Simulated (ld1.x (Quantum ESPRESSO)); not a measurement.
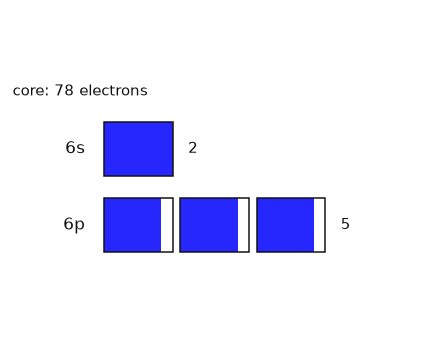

Fig. 1: The valence shells of the reference configuration: a box for each of the 2l + 1 orbitals, shaded by the share of the shell that is filled, with the electron count at the right.

Pseudopotential generation for At (part 1 of 2)

- system: astatine (At, Z = 85), core [Xe] 4f14 5d10, reference valence 6s2 6p5, valence charge 7.
- method: ultrasoft potential, PBE, scalar-relativistic, made with ld1.x (Quantum ESPRESSO) 7.5

**Output**
```
     Program LD1 v.7.5
     --------------------------- All-electron run ----------------------------

     At
     scalar relativistic calculation

     atomic number is 85.00
     dft =PBE   lsd =0 sic =0 latt =0  beta=0.20 tr2=1.0E-14
     Exchange-correlation= PBE
                           (   1   4   3   4   0   0   0)
     mesh =1285 r(mesh) = 100.21809 a.u. xmin = -7.00 dx = 0.01250
     1 Ry =  13.60569312 eV, c = 137.03599908

     n l     nl                  e(Ry)          e(Ha)          e(eV)
     1 0     1S 1( 2.00)     -7051.8143     -3525.9072    -95944.8215
     2 0     2S 1( 2.00)     -1278.3993      -639.1996    -17393.5081
     2 1     2P 1( 6.00)     -1086.8586      -543.4293    -14787.4641
     3 0     3S 1( 2.00)      -311.9139      -155.9569     -4243.8047
     3 1     3P 1( 6.00)      -257.5942      -128.7971     -3504.7476
     4 0     4S 1( 2.00)       -73.4660       -36.7330      -999.5559
     4 1     4P 1( 6.00)       -55.6838       -27.8419      -757.6169
     3 2     3D 1(10.00)      -204.8386      -102.4193     -2786.9709
     5 0     5S 1( 2.00)       -13.7093        -6.8546      -186.5245
     5 1     5P 1( 6.00)        -8.5867        -4.2934      -116.8281
     4 2     4D 1(10.00)       -35.9179       -17.9590      -488.6882
     4 3     4F 1(14.00)       -14.2949        -7.1475      -194.4923
     5 2     5D 1(10.00)        -2.9123        -1.4561       -39.6237
     6 0     6S 1( 2.00)        -1.4240        -0.7120       -19.3740
     6 1     6P 1( 5.00)        -0.4900        -0.2450        -6.6669

     final scf error:  7.9E-16 reached in  26 iterations

     Etot =  -45735.860677 Ry,  -22867.930338 Ha, -622268.085087 eV

     Ekin =   52288.473810 Ry,   26144.236905 Ha,  711420.928535 eV
     Encl = -114639.010834 Ry,  -57319.505417 Ha,-1559743.201325 eV
     Eh   =   17436.947746 Ry,    8718.473873 Ha,  237241.760040 eV
     Exc  =    -822.271400 Ry,    -411.135700 Ha,  -11187.572337 eV

     normalization and overlap integrals

     s(1S/1S) =  1.000000  <r> =   0.0153  <r2> =    0.0003  r(max) =   0.0093
     s(2S/2S) =  1.000000  <r> =   0.0643  <r2> =    0.0049  r(max) =   0.0541
     s(2P/2P) =  1.000000  <r> =   0.0588  <r2> =    0.0042  r(max) =   0.0454
     s(3S/3S) =  1.000000  <r> =   0.1659  <r2> =    0.0315  r(max) =   0.1526
     s(3P/3P) =  1.000000  <r> =   0.1685  <r2> =    0.0329  r(max) =   0.1545
     s(4S/4S) =  1.000000  <r> =   0.3632  <r2> =    0.1488  r(max) =   0.3438
     s(4P/4P) =  1.000000  <r> =   0.3884  <r2> =    0.1713  r(max) =   0.3614
     s(3D/3D) =  1.000000  <r> =   0.1528  <r2> =    0.0273  r(max) =   0.1265
     s(5S/5S) =  1.000000  <r> =   0.7885  <r2> =    0.6956  r(max) =   0.7370
     s(5P/5P) =  1.000000  <r> =   0.8950  <r2> =    0.9011  r(max) =   0.8248
     s(4D/4D) =  1.000000  <r> =   0.4064  <r2> =    0.1903  r(max) =   0.3706
     s(4F/4F) =  1.000000  <r> =   0.4177  <r2> =    0.2071  r(max) =   0.3270
     s(5D/5D) =  1.000000  <r> =   1.1226  <r2> =    1.4476  r(max) =   0.9703
     s(6S/6S) =  1.000000  <r> =   1.9533  <r2> =    4.3023  r(max) =   1.7029
     s(6P/6P) =  1.000000  <r> =   2.6349  <r2> =    7.9908  r(max) =   2.1866

     ------------------------ End of All-electron run ------------------------

     --------------------- Generating US pseudopotential ---------------------

      Generating local potential from pseudized AE potential:
      Matching radius rcloc =   1.2500
      Enforcing V''(0)=0 (lloc=-2)

      Local pseudo, rcloc= 1.262 Estimated cut-off energy=    20.01 Ry

      Wfc   6S  rcut= 1.262  Using Troullier-Martins method
      Wfc-us  6S rcutus= 1.661  Estimated cut-off energy=    15.83 Ry

      Wfc   6S  rcut= 1.262  Using Troullier-Martins method
      Wfc-us  6S rcutus= 1.661  Estimated cut-off energy=    20.47 Ry

      Wfc   6P  rcut= 1.930  Using Troullier-Martins method
      Wfc-us  6P rcutus= 2.671  Estimated cut-off energy=    10.98 Ry

      Wfc   6P  rcut= 1.930  Using Troullier-Martins method
      Wfc-us  6P rcutus= 2.671  Estimated cut-off energy=    12.11 Ry

      Wfc   6D  rcut= 2.080  Using Troullier-Martins method
      Wfc-us  6D rcutus= 2.671  Estimated cut-off energy=    15.05 Ry

      Wfc   6D  rcut= 2.080  Using Troullier-Martins method
      Wfc-us  6D rcutus= 2.671  Estimated cut-off energy=    18.91 Ry

     ------------------- End of pseudopotential generation -------------------

     --------------------------- All-electron run ----------------------------

     At
     scalar relativistic calculation

     atomic number is 85.00
     dft =PBE   lsd =0 sic =0 latt =0  beta=0.20 tr2=1.0E-14
     Exchange-correlation= PBE
                           (   1   4   3   4   0   0   0)
     mesh =1285 r(mesh) = 100.21809 a.u. xmin = -7.00 dx = 0.01250
     1 Ry =  13.60569312 eV, c = 137.03599908

     n l     nl                  e(Ry)          e(Ha)          e(eV)
     1 0     1S 1( 2.00)     -7051.8143     -3525.9072    -95944.8215
     2 0     2S 1( 2.00)     -1278.3993      -639.1996    -17393.5081
     2 1     2P 1( 6.00)     -1086.8586      -543.4293    -14787.4641
     3 0     3S 1( 2.00)      -311.9139      -155.9569     -4243.8047
     3 1     3P 1( 6.00)      -257.5942      -128.7971     -3504.7476
     4 0     4S 1( 2.00)       -73.4660       -36.7330      -999.5559
     4 1     4P 1( 6.00)       -55.6838       -27.8419      -757.6169
     3 2     3D 1(10.00)      -204.8386      -102.4193     -2786.9709
     5 0     5S 1( 2.00)       -13.7093        -6.8546      -186.5245
     5 1     5P 1( 6.00)        -8.5867        -4.2934      -116.8281
     4 2     4D 1(10.00)       -35.9179       -17.9590      -488.6882
     4 3     4F 1(14.00)       -14.2949        -7.1475      -194.4923
     5 2     5D 1(10.00)        -2.9123        -1.4561       -39.6237
     6 0     6S 1( 2.00)        -1.4240        -0.7120       -19.3740
     6 1     6P 1( 5.00)        -0.4900        -0.2450        -6.6669

     final scf error:  7.9E-16 reached in  26 iterations

     Etot =  -45735.860677 Ry,  -22867.930338 Ha, -622268.085087 eV

     Ekin =   52288.473810 Ry,   26144.236905 Ha,  711420.928535 eV
     Encl = -114639.010834 Ry,  -57319.505417 Ha,-1559743.201325 eV
     Eh   =   17436.947746 Ry,    8718.473873 Ha,  237241.760040 eV
     Exc  =    -822.271400 Ry,    -411.135700 Ha,  -11187.572337 eV

     normalization and overlap integrals

     s(1S/1S) =  1.000000  <r> =   0.0153  <r2> =    0.0003  r(max) =   0.0093
     s(2S/2S) =  1.000000  <r> =   0.0643  <r2> =    0.0049  r(max) =   0.0541
     s(2P/2P) =  1.000000  <r> =   0.0588  <r2> =    0.0042  r(max) =   0.0454
     s(3S/3S) =  1.000000  <r> =   0.1659  <r2> =    0.0315  r(max) =   0.1526
     s(3P/3P) =  1.000000  <r> =   0.1685  <r2> =    0.0329  r(max) =   0.1545
     s(4S/4S) =  1.000000  <r> =   0.3632  <r2> =    0.1488  r(max) =   0.3438
     s(4P/4P) =  1.000000  <r> =   0.3884  <r2> =    0.1713  r(max) =   0.3614
     s(3D/3D) =  1.000000  <r> =   0.1528  <r2> =    0.0273  r(max) =   0.1265
     s(5S/5S) =  1.000000  <r> =   0.7885  <r2> =    0.6956  r(max) =   0.7370
     s(5P/5P) =  1.000000  <r> =   0.8950  <r2> =    0.9011  r(max) =   0.8248
     s(4D/4D) =  1.000000  <r> =   0.4064  <r2> =    0.1903  r(max) =   0.3706
     s(4F/4F) =  1.000000  <r> =   0.4177  <r2> =    0.2071  r(max) =   0.3270
     s(5D/5D) =  1.000000  <r> =   1.1226  <r2> =    1.4476  r(max) =   0.9703
     s(6S/6S) =  1.000000  <r> =   1.9533  <r2> =    4.3023  r(max) =   1.7029
     s(6P/6P) =  1.000000  <r> =   2.6349  <r2> =    7.9908  r(max) =   2.1866

     ------------------------ End of All-electron run ------------------------

     Computing logarithmic derivative in   2.89683
     Computing logarithmic derivative in   2.89683
     Computing the partial wave expansion
     R is outside the sphere for l=    0 j= 0.00
     R is outside the sphere for l=    0 j= 0.00
     R is outside the sphere for l=    1 j= 0.00
     R is outside the sphere for l=    1 j= 0.00
     R is outside the sphere for l=    2 j= 0.00
     R is outside the sphere for l=    2 j= 0.00

     ---------------------- Testing the pseudopotential ----------------------

     At
     scalar relativistic calculation

     atomic number is 85.00   valence charge is  7.00
     dft =PBE   lsd =0 sic =0 latt =0  beta=0.20 tr2=1.0E-14
     mesh =1285 r(mesh) = 100.21809 xmin = -7.00 dx = 0.01250

     n l     nl             e AE (Ry)        e PS (Ry)    De AE-PS (Ry)
     1 0     6S   1( 2.00)       -1.42396       -1.42397        0.00001
     2 1     6P   1( 5.00)       -0.49001       -0.49001        0.00000

     eps = 8.1E-15  iter =  6

     Etot =  -45735.860677 Ry,  -22867.930338 Ha, -622268.085087 eV
     Etotps =   -22.202623 Ry,     -11.101312 Ha,    -302.082075 eV

     Ekin =       7.153121 Ry,       3.576561 Ha,      97.323173 eV
     Encl =     -49.152963 Ry,     -24.576482 Ha,    -668.760135 eV
     Ehrt =      18.135803 Ry,       9.067902 Ha,     246.750175 eV
     Ecxc =      -4.226164 Ry,      -2.113082 Ha,     -57.499887 eV
     Epseu=       5.887579 Ry,       2.943790 Ha,      80.104599 eV

     ---------------------- End of pseudopotential test ----------------------
```

**Output of the test run (extracts)**
```
     ---------------------- Testing the pseudopotential ----------------------

     At
     scalar relativistic calculation

     atomic number is 85.00   valence charge is  7.00
     dft =PBE   lsd =0 sic =0 latt =0  beta=0.20 tr2=1.0E-14
     mesh =1285 r(mesh) = 100.21809 xmin = -7.00 dx = 0.01250

     n l     nl             e AE (Ry)        e PS (Ry)    De AE-PS (Ry)
     1 0     6S   1( 2.00)       -1.42396       -1.42397        0.00001
     2 1     6P   1( 5.00)       -0.49001       -0.49001        0.00000

     eps = 8.1E-15  iter =  6

     Etot =  -45735.860677 Ry,  -22867.930339 Ha, -622268.085088 eV
     Etotps =   -22.202623 Ry,     -11.101312 Ha,    -302.082075 eV

     Ekin =       7.153121 Ry,       3.576561 Ha,      97.323173 eV
     Encl =     -49.152963 Ry,     -24.576482 Ha,    -668.760135 eV
     Ehrt =      18.135803 Ry,       9.067902 Ha,     246.750175 eV
     Ecxc =      -4.226164 Ry,      -2.113082 Ha,     -57.499887 eV
     Epseu=       5.887579 Ry,       2.943790 Ha,      80.104599 eV

     ---------------------- End of pseudopotential test ----------------------

     ---------------------- Testing the pseudopotential ----------------------

     At
     scalar relativistic calculation

     atomic number is 85.00   valence charge is  7.00
     dft =PBE   lsd =0 sic =0 latt =0  beta=0.20 tr2=1.0E-14
     mesh =1285 r(mesh) = 100.21809 xmin = -7.00 dx = 0.01250

     n l     nl             e AE (Ry)        e PS (Ry)    De AE-PS (Ry)
     1 0     6S   1( 2.00)       -2.04817       -2.04914        0.00097
     2 1     6P   1( 4.00)       -1.06332       -1.06396        0.00063

     eps = 6.3E-15  iter = 34

     Etot =  -45735.090097 Ry,  -22867.545049 Ha, -622257.600817 eV
     Etotps =   -21.431391 Ry,     -10.715695 Ha,    -291.588923 eV
     dEtot_ae =       0.770580 Ry
     dEtot_ps =       0.771232 Ry,   Delta E=      -0.000653 Ry

     Ekin =       6.758099 Ry,       3.379049 Ha,      91.948617 eV
     Encl =     -44.503057 Ry,     -22.251528 Ha,    -605.494930 eV
     Ehrt =      14.146428 Ry,       7.073214 Ha,     192.471952 eV
     Ecxc =      -3.689963 Ry,      -1.844981 Ha,     -50.204499 eV
     Epseu=       5.857102 Ry,       2.928551 Ha,      79.689937 eV

     ---------------------- End of pseudopotential test ----------------------

     ---------------------- Testing the pseudopotential ----------------------

     At
     scalar relativistic calculation

     atomic number is 85.00   valence charge is  7.00
     dft =PBE   lsd =0 sic =0 latt =0  beta=0.20 tr2=1.0E-14
     mesh =1285 r(mesh) = 100.21809 xmin = -7.00 dx = 0.01250

     n l     nl             e AE (Ry)        e PS (Ry)    De AE-PS (Ry)
     1 0     6S   1( 2.00)       -2.73701       -2.73391       -0.00310
     2 1     6P   1( 3.00)       -1.69580       -1.69666        0.00086

     eps = 5.7E-15  iter = 72

     Etot =  -45733.715500 Ry,  -22866.857750 Ha, -622238.898465 eV
     Etotps =   -20.055188 Ry,     -10.027594 Ha,    -272.864727 eV
     dEtot_ae =       2.145177 Ry
     dEtot_ps =       2.147435 Ry,   Delta E=      -0.002258 Ry

     Ekin =       6.372404 Ry,       3.186202 Ha,      86.700973 eV
     Encl =     -39.637131 Ry,     -19.818565 Ha,    -539.290637 eV
     Ehrt =      10.384136 Ry,       5.192068 Ha,     141.283371 eV
     Ecxc =      -3.079905 Ry,      -1.539952 Ha,     -41.904238 eV
     Epseu=       5.905308 Ry,       2.952654 Ha,      80.345803 eV

     ---------------------- End of pseudopotential test ----------------------

     ---------------------- Testing the pseudopotential ----------------------

     At
     scalar relativistic calculation

     atomic number is 85.00   valence charge is  7.00
     dft =PBE   lsd =0 sic =0 latt =0  beta=0.20 tr2=1.0E-14
     mesh =1285 r(mesh) = 100.21809 xmin = -7.00 dx = 0.01250

     n l     nl             e AE (Ry)        e PS (Ry)    De AE-PS (Ry)
     1 0     6S   1( 2.00)       -3.47531       -3.44971       -0.02560  !
     2 1     6P   1( 2.00)       -2.37418       -2.37060       -0.00358

     eps = 8.5E-03  iter =201

     Etot =  -45731.684975 Ry,  -22865.842487 Ha, -622211.271761 eV
     Etotps =   -18.057218 Ry,      -9.028609 Ha,    -245.680964 eV
     dEtot_ae =       4.175703 Ry
     dEtot_ps =       4.145405 Ry,   Delta E=       0.030297 Ry

     Ekin =       6.786215 Ry,       3.393107 Ha,      92.331156 eV
     Encl =     -35.614371 Ry,     -17.807186 Ha,    -484.558206 eV
     Ehrt =       7.114500 Ry,       3.557250 Ha,      96.797704 eV
     Ecxc =      -2.449089 Ry,      -1.224545 Ha,     -33.321554 eV
     Epseu=       6.105528 Ry,       3.052764 Ha,      83.069937 eV

     ---------------------- End of pseudopotential test ----------------------

     ---------------------- Testing the pseudopotential ----------------------

     At
     scalar relativistic calculation

     atomic number is 85.00   valence charge is  7.00
     dft =PBE   lsd =0 sic =0 latt =0  beta=0.20 tr2=1.0E-14
     mesh =1285 r(mesh) = 100.21809 xmin = -7.00 dx = 0.01250

     n l     nl             e AE (Ry)        e PS (Ry)    De AE-PS (Ry)
     1 0     6S   1( 2.00)       -1.72665       -1.72712        0.00047
     2 1     6P   1( 4.50)       -0.76812       -0.76836        0.00024

     eps = 8.7E-15  iter = 26

     Etot =  -45735.547077 Ry,  -22867.773539 Ha, -622263.818345 eV
     Etotps =   -21.888813 Ry,     -10.944407 Ha,    -297.812479 eV
     dEtot_ae =       0.313600 Ry
     dEtot_ps =       0.313810 Ry,   Delta E=      -0.000210 Ry

     Ekin =       6.981280 Ry,       3.490640 Ha,      94.985147 eV
     Encl =     -46.905767 Ry,     -23.452884 Ha,    -638.185474 eV
     Ehrt =      16.130042 Ry,       8.065021 Ha,     219.460401 eV
     Ecxc =      -3.968353 Ry,      -1.984177 Ha,     -53.992197 eV
     Epseu=       5.873985 Ry,       2.936993 Ha,      79.919644 eV

     ---------------------- End of pseudopotential test ----------------------
```

(Continued in part 2.) Outcome of the run: generated, with a ghost state.

Time and hardware: the run behind this needed 2.4 s (wall time) on one thread (processor not recorded).
